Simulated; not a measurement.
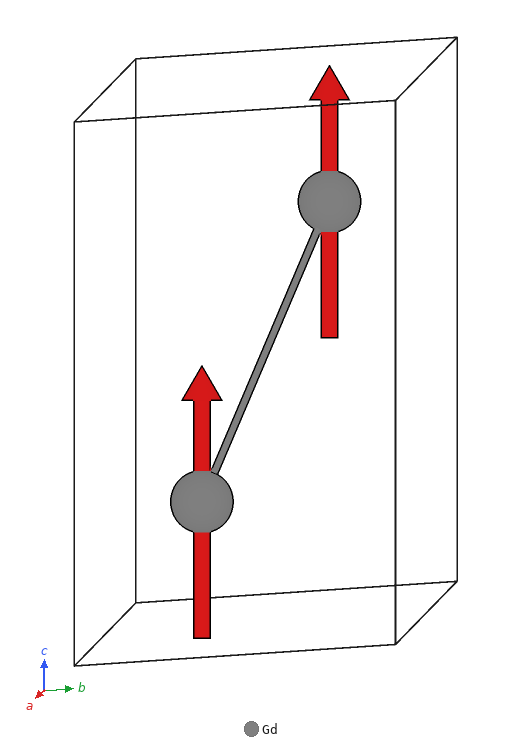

A ball-and-stick rendering, viewed slightly off an axis. The wireframe shows the simulation cell. Arrows are the site magnetic moments above 0.25 μB; longer means larger, and red and blue are up and down (without spin-orbit coupling the axis itself is arbitrary).

This is the state reached for Gd. Calculation details: DFT r2SCAN, scalar-relativistic, plane waves, PAW; a kinetic-energy cutoff of 600 eV, the zone sampled with 14×14×8 points, Gaussian smearing of 0.05 eV, collinear spins.

Name the magnetic order and give the moments.

Ferromagnetic (within this cell). Site moments: 2 Gd +7.6 μB. The net spin moment of the whole cell is 15.9 μB, including what lies between the atoms and on sites without an arrow.

The structure comes from the standard structure of this element. The cell was then strained or its atoms displaced on purpose. It was relaxed at fixed volume with DFT r2SCAN, scalar-relativistic, plane waves, PAW.

A run of the r2SCAN fixed-volume relaxation behind this (2 atoms in its input) took 23 s of wall time on 8 threads (processor not recorded). The program was a development build.
